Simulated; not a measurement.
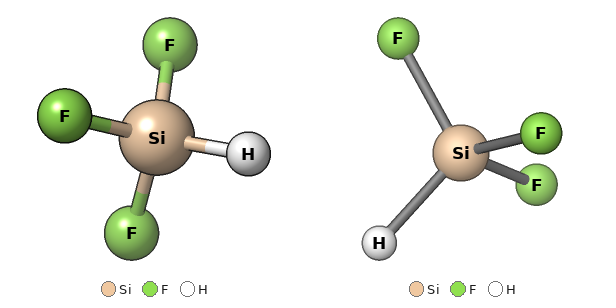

Figure made from data computed with an electronic-structure code.

The same structure drawn twice, from different directions.

Describe the molecule.

The molecule is F₃HSi. This geometry has C3v symmetry. Coordination: 1 Si tetrahedral.

Time and hardware: the PBE0-D4/def2-TZVP relaxation behind this (5 atoms in its input) took 6 s on 4 threads of Arm Neoverse V2. The host was shared, so the time is rough. The program was a development build.
